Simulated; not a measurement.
# Na on Au(111): change of the work function

Wanted: Δφ(θ) for Na/Au(111), starting from the hcp site.

Program: an electronic-structure code. Level of theory: plane-wave DFT, RPBE, built-in PAW. Results are calculated unless marked as measured.

### Step 1. The structure

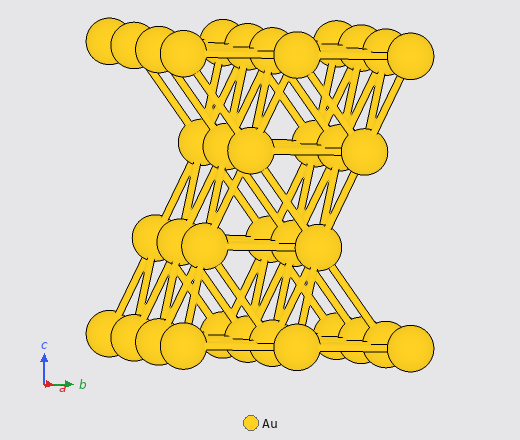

Start, viewed from the side, with the c axis up; gold yellow. 3×2×1 cells are drawn. Some periodic images of atoms are drawn too.

The cell holds 4 atoms: 4 Au. Cell: a = 2.885 Å, b = 2.885 Å, c = 25.067 Å, α = 90.0°, β = 90.0°, γ = 60.0°. Vacuum lies along c.

### Step 2. The clean slab

The bare slab comes first, as the zero from which every change is counted. The two lowest layers are held at bulk places and the upper ones relax. The dipole correction removes the false field that a one-sided slab makes across the periodic vacuum, so each face gets a flat vacuum level of its own.

The input, input.yaml:

```yaml
crystal:
  lattice:
    - [2.8849956672, 0.0, 0.0]
    - [1.4424978336, 2.4984795376, 0.0]
    - [0.0, 0.0, 25.0667672949]
  atoms:
    - { symbol: Au, position: [0.0, 0.0, 0.3590411118] }
    - { symbol: Au, position: [0.3333333333, 0.3333333333, 0.4530137039] }
    - { symbol: Au, position: [0.6666666667, 0.6666666667, 0.5469862961] }
    - { symbol: Au, position: [0.0, 0.0, 0.6409588882] }
kpoints:
  mp_grid: { grid: [12, 12, 1] }
hamiltonian:
  xc: rpbe
scf:
  occupations: { method: fermi_dirac, width: 0.1 }
  convergence: { dr2_threshold: 1.0e-08 }
efield:
  axis: 3
  dipole_correction: true
  ramp_position: 0.97
  ramp_width: 0.06
relax:
  f_tol: 0.02
  max_steps: 60
  constraints: [{ sites: [0, 1] }]
output:
  write_potential: true
  write_density: true
  volumetric_format: npy
```

Launch:

```bash
dft run input.yaml --threads 4 --pin off --max-ram 12288MiB --backend cpu --events-out ev --progress --plain --runs-dir out
```

Numbers of over 12 decimals in the logs are rounded to 6 here.

The program printed:

```text
Engine: dft, aarch64-unknown-linux-gnu
Pseudopotentials: kind: paw
Pseudopotential: Au, paw, valence charge 19, recommended cutoff 420 eV (normal), Au.paw
Functional definition: RPBE
  parameter kappa = 0.804
  parameter beta = 0.066725
  exchange = rpbe_x(kappa = kappa, mu = beta*pi^2/3)
  correlation = pbe_c(beta = beta)
Crystal: 4 atoms, lattice volume = 180.684 Å³
Basis set: ecut = 420 eV, 3551 PW (Γ), exchange–correlation on 40×40×360 points (8 copies of the dense FFT grid, shifted against one another)
Bands: 46, of which v1, the nominal top of the filled ones, is band 38 counted from 1 (37 counted from 0)
Symmetry: 6 space group operations
k-points: 19 of 144 (time reversal used)
Non-local potential: Au, projectors of the file, l = 0: 3, l = 1: 2, l = 2: 2, l = 3: 1
PAW form: soft (Blöchl's): semilocal exchange-correlation on the pseudo side does not see the compensation charge
PAW frozen core: Au, regenerated for the run's functional, and the local potential with it (the file was generated under x = pbe(κ = 0.804, μ = 0.219515), c = pbe(β = 0.066725))
PAW one-centre angular grid: Au, 590 points (default); XC on 64 Gauss nodes
Initial density: superposition of atomic densities (neutral atoms: chi_scale 0, normalization atom), corrected by the library's trained network
Initial wavefunctions: pseudopotential atomic-orbital guess
Functional: x = rpbe, c = pbe(β = 0.066725)
SCF iter   1: F=—  HF=-52653.344183 eV  |F-HF|=—  |Δ(HF+E_count)|=         —  Δρ=3.24e-3  dr2=1.62e-1  ethr=1.77e-3  p=0.000 e·Å  D=2.37e-14 V/Å  ΔV_dip=-0.00 eV  dr2_dipole=1.25e-8  V_vac-E_F(+/−)=4.57/4.57 eV  ⟨swp⟩=8.5  Hψ=3792  notcnv=0  defer=10
efield: sawtooth ramp at fractional position 0.9700 (set: `efield.ramp_position`, or a place that a band, a saddle search or an elastic batch's reference lends), width 0.0600; the density the first Hamiltonian is built on has a dipole p = 0.000 e·Å; the dipole correction subtracts the counter field D = 2.37e-14 V/Å, which shifts the + side's vacuum level by -0.00 eV against the − side's; the planar-averaged density in the ramp window peaks in size at 8.1e-6 e/Å³
preconditioner: auto → LDOS  [metal: Δε(μ)=0.064 eV  Ē_g=9.117 eV  σ=0.100 eV  W_gap=0.16  n_scr=18 (ndim 8)  ℏωp=18.3 eV  f_vac=0.579  D(μ)=1.80/eV (n_scr^D=10)  β→1.0]
SCF iter   2: F=—  HF=-52653.348525 eV  |F-HF|=—  |Δ(HF+E_count)|=   4.34e-3  Δρ=3.33e-3  dr2=3.76e-2  ethr=2.14e-4  p=-0.000 e·Å  D=-3.82e-5 V/Å  ΔV_dip=0.00 eV  dr2_dipole=5.78e-9  V_vac-E_F(+/−)=4.97/4.97 eV  ⟨swp⟩=2.1  Hψ=1532  notcnv=0  defer=32
SCF iter   3: F=—  HF=-52653.339587 eV  |F-HF|=—  |Δ(HF+E_count)|=   8.94e-3  Δρ=4.99e-4  dr2=1.90e-3  ethr=4.94e-5  p=-0.000 e·Å  D=-1.42e-5 V/Å  ΔV_dip=0.00 eV  dr2_dipole=8.54e-9  V_vac-E_F(+/−)=4.89/4.89 eV  ⟨swp⟩=2.1  Hψ=1367  notcnv=0  defer=32
SCF iter   4: F=—  HF=-52653.339349 eV  |F-HF|=—  |Δ(HF+E_count)|=   2.38e-4  Δρ=2.44e-4  dr2=4.08e-4  ethr=2.50e-6  p=-0.000 e·Å  D=-6.09e-6 V/Å  ΔV_dip=0.00 eV  dr2_dipole=4.38e-11  V_vac-E_F(+/−)=4.91/4.91 eV  ⟨swp⟩=3.5  Hψ=1700  notcnv=0  defer=32
SCF iter   5: F=—  HF=-52653.339286 eV  |F-HF|=—  |Δ(HF+E_count)|=   6.26e-5  Δρ=6.60e-5  dr2=8.00e-6  ethr=5.37e-7  p=-0.000 e·Å  D=-3.18e-6 V/Å  ΔV_dip=0.00 eV  dr2_dipole=2.10e-11  V_vac-E_F(+/−)=4.91/4.91 eV  ⟨swp⟩=2.0  Hψ=1259  notcnv=0  defer=32
SCF iter   6: F=—  HF=-52653.339345 eV  |F-HF|=—  |Δ(HF+E_count)|=   5.81e-5  Δρ=2.06e-5  dr2=5.47e-7  ethr=1.05e-8  p=-0.000 e·Å  D=-1.19e-6 V/Å  ΔV_dip=0.00 eV  dr2_dipole=5.67e-11  V_vac-E_F(+/−)=4.91/4.91 eV  ⟨swp⟩=2.4  Hψ=1400  notcnv=0  defer=32
SCF iter   7: F=—  HF=-52653.339346 eV  |F-HF|=—  |Δ(HF+E_count)|=   1.26e-6  Δρ=6.38e-6  dr2=4.91e-8  ethr=7.19e-10  p=-0.000 e·Å  D=-5.06e-7 V/Å  ΔV_dip=0.00 eV  dr2_dipole=1.30e-11  V_vac-E_F(+/−)=4.91/4.91 eV  ⟨swp⟩=2.3  Hψ=1276  notcnv=0  defer=32
SCF iter   8: F=-52653.339346 eV  HF=-52653.339346 eV  |F-HF|=1.38e-8  |Δ(HF+E_count)|=   1.35e-7  Δρ=1.76e-6  dr2=4.38e-9  ethr=1.32e-11  p=-0.000 e·Å  D=-1.55e-7 V/Å  ΔV_dip=0.00 eV  dr2_dipole=6.82e-13  V_vac-E_F(+/−)=4.91/4.91 eV  ⟨swp⟩=10.5  Hψ=6266  notcnv=0
SCF 1 converged in 8 iterations: F = -52653.339346 eV  dr2 = 4.38e-9
  greatest PAW one-centre occupation: 1.000 electrons in one spin orbital (limit 2), on the Au atom at site 3 (counted from 0), in its partial waves of l = 0
relax step   1: F+E_penalty+E_count = -52653.33934596 eV  Δ(F+E_penalty+E_count) = +0.000e0 eV  max|allowed force component| = 6.381e-1 eV/Å  Δτ_max = 0.0000 Å  (8 SCF iters, accepted)
Initial density: handed on by an earlier stage of this run
Initial wavefunctions: those handed on with the density
iter 1 solved again at ethr=5.66e-5 eV; its pass at ethr=3.10e-3 eV (dr2=4.30e-2 eV) is discarded
SCF iter   1: F=—  HF=-52653.419796 eV  |F-HF|=—  |Δ(HF+E_count)|=         —  Δρ=4.83e-3  dr2=4.68e-2  ethr=5.66e-5  p=0.000 e·Å  D=1.94e-6 V/Å  ΔV_dip=-0.00 eV  dr2_dipole=1.30e-3  V_vac-E_F(+/−)=4.93/4.93 eV  ⟨swp⟩=2.0  Hψ=3682  notcnv=0  defer=23
efield: sawtooth ramp at fractional position 0.9700 (set: `efield.ramp_position`, or a place that a band, a saddle search or an elastic batch's reference lends), width 0.0600; the density the first Hamiltonian is built on has a dipole p = 0.000 e·Å; the dipole correction subtracts the counter field D = 1.94e-6 V/Å, which shifts the + side's vacuum level by -0.00 eV against the − side's; the planar-averaged density in the ramp window peaks in size at 1.2e-5 e/Å³
preconditioner: auto → LDOS  [metal: Δε(μ)=0.063 eV  Ē_g=9.078 eV  σ=0.100 eV  W_gap=0.16  n_scr=18 (ndim 8)  ℏωp=18.3 eV  f_vac=0.573  D(μ)=2.04/eV (n_scr^D=10)  β→1.0]
SCF iter   2: F=—  HF=-52653.424674 eV  |F-HF|=—  |Δ(HF+E_count)|=   4.88e-3  Δρ=3.59e-3  dr2=7.78e-2  ethr=5.66e-5  p=0.003 e·Å  D=3.48e-3 V/Å  ΔV_dip=-0.09 eV  dr2_dipole=1.06e-2  V_vac-E_F(+/−)=4.83/4.91 eV  ⟨swp⟩=2.4  Hψ=1456  notcnv=0  defer=23
SCF iter   3: F=—  HF=-52653.409724 eV  |F-HF|=—  |Δ(HF+E_count)|=   1.50e-2  Δρ=6.26e-4  dr2=3.07e-3  ethr=5.66e-5  p=-0.002 e·Å  D=-1.87e-3 V/Å  ΔV_dip=0.05 eV  dr2_dipole=9.40e-4  V_vac-E_F(+/−)=4.96/4.92 eV  ⟨swp⟩=2.1  Hψ=1444  notcnv=0  defer=23
SCF iter   4: F=—  HF=-52653.409755 eV  |F-HF|=—  |Δ(HF+E_count)|=   3.10e-5  Δρ=3.66e-4  dr2=6.49e-4  ethr=4.04e-6  p=-0.003 e·Å  D=-2.57e-3 V/Å  ΔV_dip=0.06 eV  dr2_dipole=4.29e-5  V_vac-E_F(+/−)=4.98/4.91 eV  ⟨swp⟩=2.0  Hψ=1296  notcnv=0  defer=23
[...]
SCF iter   4: F=—  HF=-52653.430558 eV  |F-HF|=—  |Δ(HF+E_count)|=   7.99e-5  Δρ=3.62e-4  dr2=7.22e-4  ethr=2.47e-6  p=-0.003 e·Å  D=-3.30e-3 V/Å  ΔV_dip=0.08 eV  dr2_dipole=1.47e-4  V_vac-E_F(+/−)=5.00/4.92 eV  ⟨swp⟩=3.2  Hψ=1626  notcnv=0  defer=32
SCF iter   5: F=—  HF=-52653.430440 eV  |F-HF|=—  |Δ(HF+E_count)|=   1.18e-4  Δρ=1.52e-4  dr2=1.35e-4  ethr=9.49e-7  p=-0.004 e·Å  D=-3.80e-3 V/Å  ΔV_dip=0.10 eV  dr2_dipole=3.98e-5  V_vac-E_F(+/−)=5.01/4.92 eV  ⟨swp⟩=2.0  Hψ=1176  notcnv=0  defer=32
SCF iter   6: F=—  HF=-52653.430433 eV  |F-HF|=—  |Δ(HF+E_count)|=   6.97e-6  Δρ=3.28e-5  dr2=8.71e-6  ethr=1.77e-7  p=-0.004 e·Å  D=-4.08e-3 V/Å  ΔV_dip=0.10 eV  dr2_dipole=3.14e-6  V_vac-E_F(+/−)=5.02/4.92 eV  ⟨swp⟩=2.1  Hψ=1208  notcnv=0  defer=32
SCF iter   7: F=—  HF=-52653.430491 eV  |F-HF|=—  |Δ(HF+E_count)|=   5.77e-5  Δρ=9.00e-6  dr2=3.03e-7  ethr=1.15e-8  p=-0.004 e·Å  D=-4.14e-3 V/Å  ΔV_dip=0.10 eV  dr2_dipole=7.09e-8  V_vac-E_F(+/−)=5.02/4.91 eV  ⟨swp⟩=2.1  Hψ=1289  notcnv=0  defer=32
SCF iter   8: F=—  HF=-52653.430491 eV  |F-HF|=—  |Δ(HF+E_count)|=   2.28e-7  Δρ=2.45e-6  dr2=2.21e-8  ethr=3.98e-10  p=-0.004 e·Å  D=-4.14e-3 V/Å  ΔV_dip=0.10 eV  dr2_dipole=4.63e-10  V_vac-E_F(+/−)=5.02/4.91 eV  ⟨swp⟩=2.2  Hψ=1376  notcnv=0  defer=32
SCF iter   9: F=-52653.430491 eV  HF=-52653.430491 eV  |F-HF|=6.56e-9  |Δ(HF+E_count)|=   2.66e-8  Δρ=1.05e-6  dr2=4.19e-9  ethr=1.32e-11  p=-0.004 e·Å  D=-4.14e-3 V/Å  ΔV_dip=0.10 eV  dr2_dipole=8.25e-11  V_vac-E_F(+/−)=5.02/4.92 eV  ⟨swp⟩=9.5  Hψ=5821  notcnv=0
SCF 3 converged in 9 iterations: F = -52653.430491 eV  dr2 = 4.19e-9
  greatest PAW one-centre occupation: 1.000 electrons in one spin orbital (limit 2), on the Au atom at site 2 (counted from 0), in its partial waves of l = 0
relax step   3: F+E_penalty+E_count = -52653.43049101 eV  Δ(F+E_penalty+E_count) = -2.081e-2 eV  max|allowed force component| = 5.203e-2 eV/Å  Δτ_max = 0.1485 Å  (9 SCF iters, accepted)
SCF iter   1: F=—  HF=-52653.431606 eV  |F-HF|=—  |Δ(HF+E_count)|=         —  Δρ=8.45e-4  dr2=1.60e-3  ethr=1.58e-5  p=-0.004 e·Å  D=-4.14e-3 V/Å  ΔV_dip=0.10 eV  dr2_dipole=5.00e-5  V_vac-E_F(+/−)=5.03/4.92 eV  ⟨swp⟩=3.5  Hψ=2111  notcnv=0  defer=32
efield: sawtooth ramp at fractional position 0.9700 (set: `efield.ramp_position`, or a place that a band, a saddle search or an elastic batch's reference lends), width 0.0600; the density the first Hamiltonian is built on has a dipole p = -0.004 e·Å; the dipole correction subtracts the counter field D = -4.14e-3 V/Å, which shifts the + side's vacuum level by +0.10 eV against the − side's; the planar-averaged density in the ramp window peaks in size at 9.8e-6 e/Å³
preconditioner: auto → LDOS  [metal: Δε(μ)=0.337 eV  Ē_g=8.883 eV  σ=0.100 eV  W_gap=0.49  n_scr=18 (ndim 8)  ℏωp=18.3 eV  f_vac=0.566  D(μ)=2.29/eV (n_scr^D=12)  β→1.0]
SCF iter   2: F=—  HF=-52653.431750 eV  |F-HF|=—  |Δ(HF+E_count)|=   1.44e-4  Δρ=6.85e-4  dr2=2.98e-3  ethr=2.10e-6  p=-0.003 e·Å  D=-3.19e-3 V/Å  ΔV_dip=0.08 eV  dr2_dipole=6.91e-4  V_vac-E_F(+/−)=5.00/4.92 eV  ⟨swp⟩=2.7  Hψ=1636  notcnv=0  defer=32
SCF iter   3: F=—  HF=-52653.431263 eV  |F-HF|=—  |Δ(HF+E_count)|=   4.87e-4  Δρ=1.09e-4  dr2=3.45e-4  ethr=2.10e-6  p=-0.004 e·Å  D=-4.15e-3 V/Å  ΔV_dip=0.10 eV  dr2_dipole=1.58e-4  V_vac-E_F(+/−)=5.02/4.92 eV  ⟨swp⟩=2.0  Hψ=1362  notcnv=0  defer=32
SCF iter   4: F=—  HF=-52653.431257 eV  |F-HF|=—  |Δ(HF+E_count)|=   6.45e-6  Δρ=1.11e-4  dr2=5.83e-5  ethr=4.54e-7  p=-0.005 e·Å  D=-4.57e-3 V/Å  ΔV_dip=0.11 eV  dr2_dipole=4.13e-6  V_vac-E_F(+/−)=5.03/4.92 eV  ⟨swp⟩=2.2  Hψ=1178  notcnv=0  defer=32
SCF iter   5: F=—  HF=-52653.431223 eV  |F-HF|=—  |Δ(HF+E_count)|=   3.37e-5  Δρ=2.44e-5  dr2=2.20e-6  ethr=7.67e-8  p=-0.005 e·Å  D=-4.72e-3 V/Å  ΔV_dip=0.12 eV  dr2_dipole=1.90e-9  V_vac-E_F(+/−)=5.04/4.92 eV  ⟨swp⟩=2.1  Hψ=1264  notcnv=0  defer=32
SCF iter   6: F=—  HF=-52653.431297 eV  |F-HF|=—  |Δ(HF+E_count)|=   7.35e-5  Δρ=5.31e-6  dr2=2.02e-7  ethr=2.90e-9  p=-0.005 e·Å  D=-4.70e-3 V/Å  ΔV_dip=0.12 eV  dr2_dipole=2.65e-8  V_vac-E_F(+/−)=5.04/4.92 eV  ⟨swp⟩=3.4  Hψ=1665  notcnv=0  defer=32
SCF iter   7: F=—  HF=-52653.431297 eV  |F-HF|=—  |Δ(HF+E_count)|=   1.34e-7  Δρ=1.70e-6  dr2=4.90e-8  ethr=2.66e-10  p=-0.005 e·Å  D=-4.69e-3 V/Å  ΔV_dip=0.12 eV  dr2_dipole=6.32e-9  V_vac-E_F(+/−)=5.04/4.92 eV  ⟨swp⟩=1.5  Hψ=1022  notcnv=0  defer=32
SCF iter   8: F=-52653.431297 eV  HF=-52653.431297 eV  |F-HF|=4.99e-9  |Δ(HF+E_count)|=   2.49e-8  Δρ=7.48e-7  dr2=2.80e-9  ethr=1.32e-11  p=-0.005 e·Å  D=-4.69e-3 V/Å  ΔV_dip=0.12 eV  dr2_dipole=4.77e-10  V_vac-E_F(+/−)=5.04/4.92 eV  ⟨swp⟩=8.3  Hψ=5941  notcnv=0
SCF 4 converged in 8 iterations: F = -52653.431297 eV  dr2 = 2.80e-9
relax step   4: F+E_penalty+E_count = -52653.43129670 eV  Δ(F+E_penalty+E_count) = -8.057e-4 eV  max|allowed force component| = 8.860e-3 eV/Å  Δτ_max = 0.0315 Å  (8 SCF iters, accepted)
NSCF: frozen V_eff on 19 k-points
the band table was solved once a step of the walk had ended and its energy, with any forces and stress, was formed, with the checks that follow a solve (4826 applications of the Hamiltonian). They found nothing against the state; the energy, forces and stress were not computed again (output.eigenvalues in the input reference)
SCF converged after 8 iterations
Free energy (F): -52653.431297 eV
Harris-Foulkes:  -52653.431297 eV  (|F-HF|=4.99e-9)
Internal energy: -52653.364303 eV  (E = F + TS)
E sigma→0 (E₀):  -52653.397800 eV
Entropy (-TS):   -0.066993 eV (-16.748 meV/atom)
Fermi energy:    4.706550 eV
Dipole field:    D = -0.004659 V/Å  (p = -0.004652 e·Å, saw-weighted, corrected)
Work function:   Φ+ = 5.0354 eV   Φ− = 4.9186 eV
Levels:          The Fermi level and band energies are counted from a zero that moves with the ramp; work functions are not
--- Per-component energies (eV) ---
  E_band       = -2015.441954
  E_kinetic    = 2417.458193
  E_local      = -121007.175696  (includes V_loc(G=0)·N_el)
  E_nonlocal   = 295.085416
  E_hartree    = 59410.800560
  E_xc         = -910.959159
  E_vxc        = -1097.388679  (∫ρ·V_xc dr)
  E_paw        = -38883.894492  (= ΣΔE_a)
  E_vpaw       = -1445.066976  (= ΣTr[D̂ρ^β])
  E_aug_tail   = 0.005938  (compensation charges beyond the density's cutoff)
  E_efield     = 0.000011  (sawtooth field / dipole correction)
  E_vefield    = 0.046183  (∫n·V_field dr)
  E_ewald      = 46025.503743
  E_core_change = -0.188818  (= ΣΔE_core)
  E_smearing   = -0.066993  (= −TS)
  E_closure    = -0.000000  (closes the sum)
  Σ components = -52653.431297   (vs F -52653.431297, Δ=0.00e0)
--- Forces (eV/Å), atoms counted from 1 ---
  atom   1  Au    -0.00000000     0.00000000    -0.66309691
  atom   2  Au     0.00000000    -0.00000000     0.66111119
  atom   3  Au     0.00000000    -0.00000000    -0.00686226
  atom   4  Au     0.00000000    -0.00000000     0.00885959
  max |Σ_I F_I| component: 1.16e-5 eV/Å
--- Band table (eV; the first three rows and the last of 19) ---
  k-point 0: bands = [... 34 lower, 1.9437, 2.4064, 2.4064, 2.6063, 2.6063, 3.3608, 4.7216, 8.7412, ... 4 higher]
  k-point 1: bands = [... 34 lower, 1.9471, 2.1523, 2.3981, 2.4316, 2.6085, 3.7454, 5.2974, 8.8632, ... 4 higher]
  k-point 2: bands = [... 34 lower, 1.8841, 1.8869, 2.3698, 2.6130, 2.7101, 4.3818, 6.4891, 9.2461, ... 4 higher]
  k-point 18: bands = [... 34 lower, 2.4299, 2.4615, 7.6620, 7.7127, 7.7597, 8.2827, 9.5832, 9.6342, ... 4 higher]
--- Relaxed structure (4 steps of the walk, 4 accepted, 0 SCFs on fresh bases) ---
  F+E_penalty+E_count = -52653.43129670 eV   max|allowed force component| = 8.860e-3 eV/Å
  atoms:
    - { symbol: Au, position: [0.0, 0.0, 0.359041] }
    - { symbol: Au, position: [0.333333, 0.333333, 0.453014] }
    - { symbol: Au, position: [0.666667, 0.666667, 0.552835] }
    - { symbol: Au, position: [2.4041101677637648e-17, 0, 0.655912] }
```

The job ended after 14 s (4 threads of Arm Neoverse V1, shared host; peak memory 0.51 GiB).

Relaxation path:

| step | energy less that of the first step (eV) | largest force component (eV/Å) |
| --- | --- | --- |
| 1 | 0.0000 | 0.6381 |
| 2 | -0.0703 | 0.2268 |
| 3 | -0.0911 | 0.0520 |
| 4 | -0.0920 | 0.0089 |

Forces are held to the 6 operations that the run works with; a distortion that breaks them can't arise in this run.

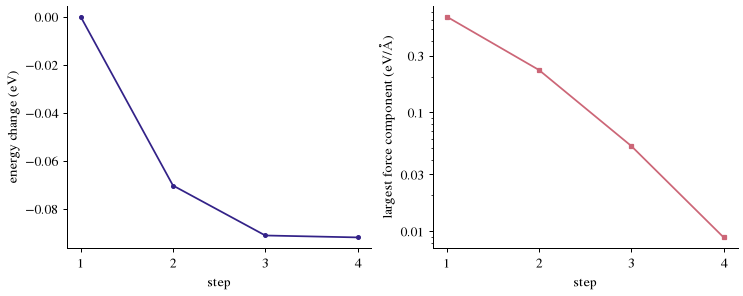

Energy and largest force along the relaxation.

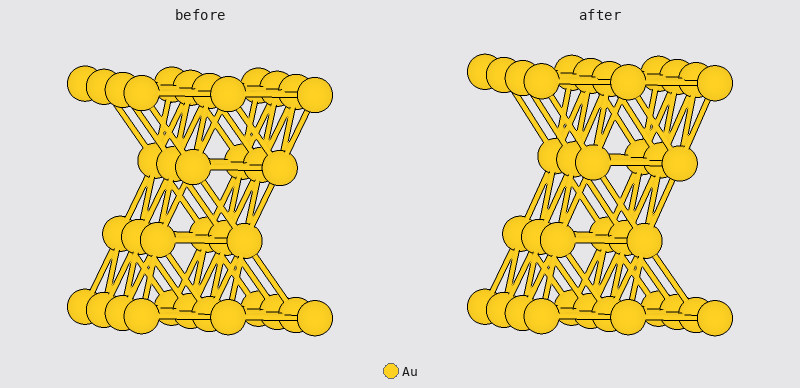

The structure before and after the relaxation, drawn at the same scale.

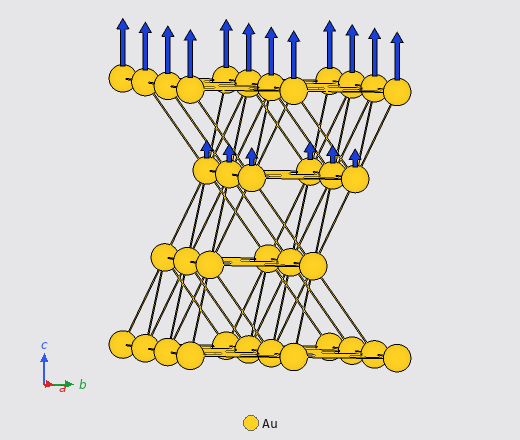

Displacements in the relaxation, exaggerated; the longest in the cell stands for 0.37 Å. 3×2×1 cells are drawn. Some periodic images of atoms are drawn too.

The atoms that moved most (Å):

| atom | dx | dy | dz | length |
| --- | --- | --- | --- | --- |
| Au4 | 0.000 | 0.000 | 0.375 | 0.375 |
| Au3 | 0.000 | 0.000 | 0.147 | 0.147 |

Final coordinates:

```cif
data_structure
_symmetry_space_group_name_H-M 'P 1'
_symmetry_Int_Tables_number 1
_cell_length_a 2.8850
_cell_length_b 2.8850
_cell_length_c 25.0668
_cell_angle_alpha 90.000
_cell_angle_beta 90.000
_cell_angle_gamma 60.000
_cell_volume 180.68
loop_
_atom_site_label
_atom_site_type_symbol
_atom_site_fract_x
_atom_site_fract_y
_atom_site_fract_z
_atom_site_occupancy
Au1 Au 0.00000 0.00000 0.35904 1
Au2 Au 0.33333 0.33333 0.45301 1
Au3 Au 0.66667 0.66667 0.55283 1
Au4 Au 0.00000 0.00000 0.65591 1
```

This step gave:

```yaml
energy_at_zero_smearing: -52653.3978 eV
work_function_upper_face: 5.035 eV
work_function_lower_face: 4.919 eV
dipole_along_the_normal: -0.004652 e·Å
step_between_the_vacuum_levels: 0.1168 eV
```

Running mean over 2.356 Å of the planar mean; the ramp of the sawtooth is left out. Table of electron's electrostatic potential energy less the Fermi level by z:

| z (Å) | electron's electrostatic potential energy less the Fermi level (eV) |
| --- | --- |
| 4 | 4.92 |
| 6 | 4.85 |
| 8 | -3.59 |
| 10 | -8.75 |
| 12 | -8.04 |
| 14 | -8.48 |
| 16 | -7.85 |
| 18 | 1.52 |
| 20 | 5.02 |
| 22 | 5.04 |

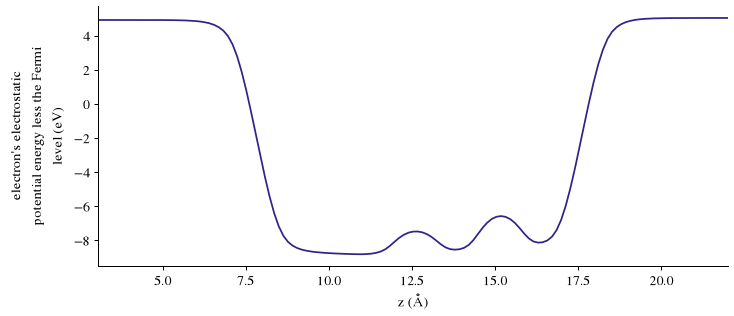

Electron's electrostatic potential energy less the Fermi level, plotted against z.

The relaxation took 4 steps and lowered the energy by 0.092 eV; the largest force on the free atoms ends at 0.0089 eV/Å.

The work function of the upper face is 5.04 eV.

[end of part 1 of 5]

[Logs are printed without paths, hosts, clocks, repeated set-up lines and the standing remarks that a program may print on its own settings, such as how far it seeks lower states.]

[Hosts, paths, dates, database ids (printed as entryN), source tags and the programs' standing remarks are cut or masked in the printed files.]

[Maps of the electrostatic potential energy from the program leave out the sawtooth potential of an applied field or a dipole correction, so their vacuum need not be flat; planar profiles and work functions include it.]
